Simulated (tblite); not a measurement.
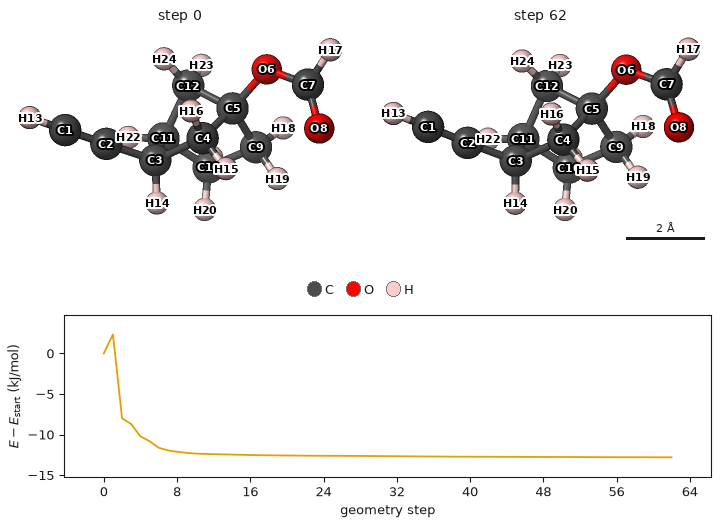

First and last geometry of a relaxation of C₁₀H₁₂O₂, with the history of the run. The picture is a ball-and-stick view, seen from a free direction.

All numbers below come from tblite, GFN2-xTB geometry optimisation, gas phase. 

Question: What do the curves and the structures tell?

Answer: It converged. The atom that moves furthest after the best rigid fit is an H atom (0.14 Å). By element the largest moves are H 0.14 Å, C 0.11 Å, O 0.04 Å. Some distances before and after: C–O 1.357 → 1.317 Å, C–C 1.218 → 1.197 Å, C–H 1.111 → 1.091 Å, C–O 1.214 → 1.196 Å. Bond angles that change, for instance: H–C–H 107.5° → 110.0°. After 62 geometry steps the energy has fallen by 12.8 kJ/mol.

Cost: the GFN2-xTB geometry optimisation behind this (24 atoms in its input) needed 0.6 s of wall time on 2 threads of Intel Xeon Platinum 8488C, with a peak memory of 0.18 GiB. The host was shared, so the time is rough.
